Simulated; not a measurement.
A series of calculations on CH₁₀Si₂

**1. Relaxation**

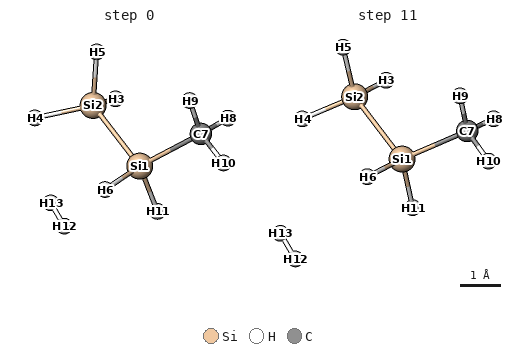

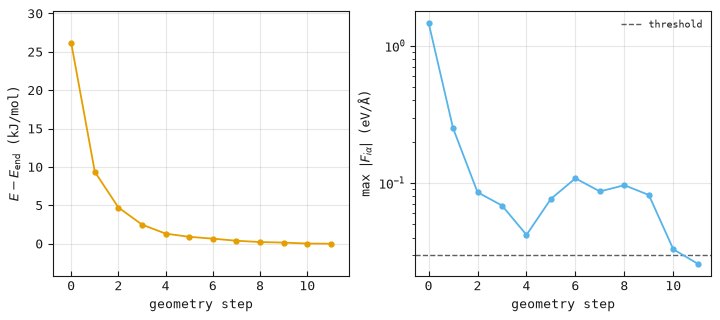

First and last geometry of a relaxation of CH10Si2, with the history of the run. The picture is a ball-and-stick view, seen at a tilt.

The run was meant to prepare an end point of a later path (reaction) calculation, from a guessed geometry; whether the relaxed structure still is that end point isn't judged here.

All numbers below come from RKS PBE/6-31G* in the program.

The input:
```yaml
crystal:
  periodic: [false, false, false]
  atoms:
    - { symbol: Si, position_ang: [0.012918, 0.161646, 0.124695] }
    - { symbol: Si, position_ang: [-0.119904, 0.099723, 2.379114] }
    - { symbol: H, position_ang: [-1.398259, -0.546321, 2.839302] }
    - { symbol: H, position_ang: [1.015444, -0.618604, 3.048593] }
    - { symbol: H, position_ang: [-0.121154, 1.502816, 2.923858] }
    - { symbol: H, position_ang: [1.452897, 0.227324, -0.304602] }
    - { symbol: C, position_ang: [-0.926593, 1.669608, -0.553817] }
    - { symbol: H, position_ang: [-1.9969, 1.620955, -0.295533] }
    - { symbol: H, position_ang: [-0.524908, 2.609461, -0.142147] }
    - { symbol: H, position_ang: [-0.850424, 1.721974, -1.65193] }
    - { symbol: H, position_ang: [-0.571014, -1.083702, -0.479534] }
    - { symbol: H, position_ang: [1.200097, -2.159952, 0.692665] }
    - { symbol: H, position_ang: [1.193701, -2.002628, 1.387735] }
basis:
  gaussian: { orbitals: "6-31G*" }
hamiltonian:
  xc: pbe
relax:
  f_tol: 0.03
  max_steps: 50
```

Run as
```bash
dft run input.yaml --threads 1 --pin off --max-ram 2048MiB --backend cpu --events-out ev --progress --plain --runs-dir out
```

Did the run converge, and what did it change?

Answer. It converged. The energy falls by 26.2 kJ/mol in 11 geometry steps. Largest force component: 1.5 eV/Å at the start, 0.026 eV/Å at the end. The largest move after the best rigid fit is that of H12, 1.14 Å. By element the largest moves are H 1.14 Å, Si 0.25 Å, C 0.22 Å. Near-neighbour distances that change, for instance: Si1–Si2 2.259 → 2.352 Å, H12–H13 0.713 → 0.751 Å. Bond angles that change, for instance: Si1–Si2–H4 114.4° → 111.8°, Si2–Si1–H11 110.8° → 108.7°. Among other motions, groups turn about Si1–Si2 by about 25°. Cost: 18 s on 1 thread of Intel(R) Xeon(R) 6975P-C (Granite Rapids), on a shared host, peak memory 0.13 GiB.

**2. Relaxation**

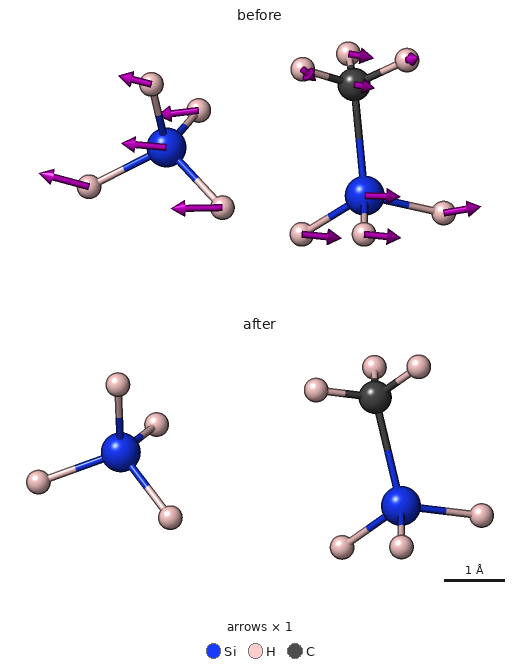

The structure of CH$_{10}$Si$_{2}$ before (top) and after (bottom) a relaxation, at one scale. The purple arrows give the displacements, at their true length.

Style: ball-and-stick. Shown face on.

The run was meant to prepare an end point of a later path (reaction) calculation, from a guessed geometry; whether the relaxed structure still is that end point isn't judged here.

Theory: RKS PBE/6-31G*.

The input:
```yaml
crystal:
  periodic: [false, false, false]
  atoms:
    - { symbol: Si, position_ang: [0.136038, -0.386454, -0.664382] }
    - { symbol: Si, position_ang: [0.216973, 0.084147, 2.745402] }
    - { symbol: H, position_ang: [-1.218555, -0.22385, 2.450917] }
    - { symbol: H, position_ang: [0.624029, -0.687032, 3.970396] }
    - { symbol: H, position_ang: [0.365256, 1.548797, 3.03271] }
    - { symbol: H, position_ang: [1.573055, -0.007437, -0.91092] }
    - { symbol: C, position_ang: [-0.87701, 1.152042, -0.230599] }
    - { symbol: H, position_ang: [-1.917418, 0.91912, 0.054615] }
    - { symbol: H, position_ang: [-0.401167, 1.725082, 0.583988] }
    - { symbol: H, position_ang: [-0.922753, 1.824888, -1.106971] }
    - { symbol: H, position_ang: [-0.413019, -0.977419, -1.940087] }
    - { symbol: H, position_ang: [0.149294, -1.431489, 0.373539] }
    - { symbol: H, position_ang: [1.051177, -0.338094, 1.609793] }
basis:
  gaussian: { orbitals: "6-31G*" }
hamiltonian:
  xc: pbe
relax:
  f_tol: 0.03
  max_steps: 50
```

Launched with:
```bash
dft run input.yaml --threads 1 --pin off --max-ram 2048MiB --backend cpu --events-out ev --progress --plain --runs-dir out
```

> Summarise the run.

The largest moves after the best rigid fit, 0.89 Å, are those of H4 and H13. By element the largest moves are H 0.89 Å, Si 0.78 Å, C 0.36 Å. Some distances before and after: Si1–H12 1.473 → 1.502 Å, Si1–H11 1.509 → 1.502 Å. Among the angles between lasting bonds that change: C7–Si1–H12 114.8° → 111.0°, H5–Si2–H13 111.8° → 109.3°, C7–Si1–H11 108.5° → 110.8°. After 8 geometry steps the energy has fallen by 9.15 kcal/mol. Largest force component: 0.96 eV/Å at the start, 0.011 eV/Å at the end.

**3. Path**

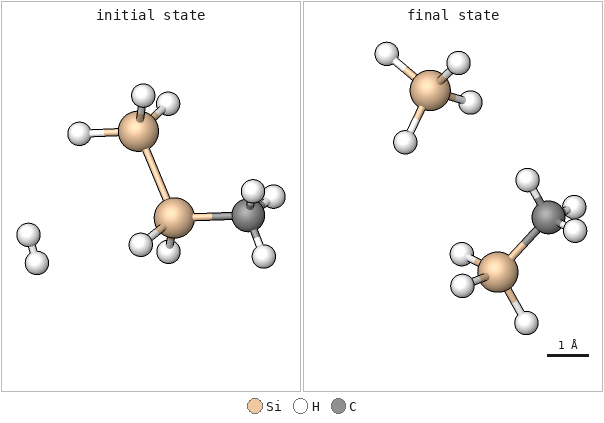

The two relaxed end points of a path for CH10Si2, made up at the start of CH₈Si₂ and H2. Style: ball-and-stick. Shown at a tilt.

The calculation used RKS PBE/6-31G* in the program.

Settings: 5 movable images; climbing image; force threshold 0.05 eV/Å; iteration limit 60.

Start:
```xyz
13

Si   -0.0315    0.4104    0.1166
Si   -0.2213    0.2976    2.4587
H    -1.6345   -0.0008    2.8738
H     0.6611   -0.7711    3.0389
H     0.1684    1.6056    3.0907
H     1.4152    0.6223   -0.2394
C    -1.0953    1.7968   -0.6299
H    -2.1620    1.6422   -0.3974
H    -0.7975    2.7800   -0.2294
H    -0.9839    1.8243   -1.7268
H    -0.4340   -0.9185   -0.4637
H     1.6995   -3.1799    0.6909
H     1.7817   -2.9066    1.3853
```

End:
```xyz
13

Si    0.1155   -0.3018   -1.2823
Si    0.1892   -0.0073    3.5231
H    -1.1805   -0.4186    3.0761
H     0.5073   -0.6604    4.8341
H     0.2327    1.4829    3.6831
H     1.5718    0.0115   -1.4772
C    -0.8131    1.1949   -0.5883
H    -1.8801    0.9603   -0.4393
H    -0.3919    1.5037    0.3834
H    -0.7448    2.0543   -1.2764
H    -0.4518   -0.7133   -2.6113
H     0.0146   -1.4778   -0.3530
H     1.1970   -0.4260    2.4964
```

What barrier does the band find between them, and by what path?

Answer. The energy climbs by 2.97 eV to image 3 and then falls by 3.08 eV, so the end point sits at −0.11 eV. Breaking: H12–H13 (0.75 → 1.13 at the top → 3.26 Å), Si1–Si2 (2.35 → 2.79 at the top → 4.81 Å). Forming: Si1–H12 (4.03 → 1.72 at the top → 1.50 Å), Si2–H13 (3.93 → 1.89 at the top → 1.50 Å). The band is converged. At the top, the vibrational analysis gives one imaginary mode (1488i cm⁻¹), as a transition state must have.

Energies of the converged images:

```tsv
image	path (Å)	E (eV)
0	0.00	0.000
1	1.21	0.041
2	2.42	0.560
3	3.63	2.971
4	5.00	0.543
5	6.36	-0.075
6	7.73	-0.109
```

The geometry at the top of the path:

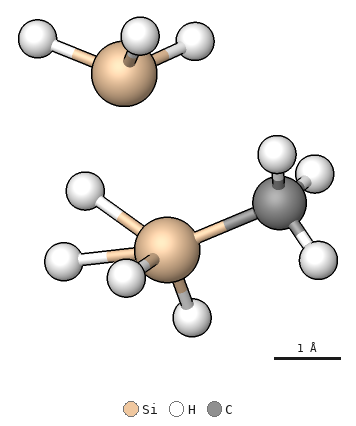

Limits of the set-up: the start holds two separate molecules, 2.9 Å apart at their closest, whose relative position is a soft coordinate and is computed without a dispersion correction.

The run took 2 min on 1 thread of Intel(R) Xeon(R) 6975P-C (Granite Rapids), on a shared host, peak memory 0.13 GiB.
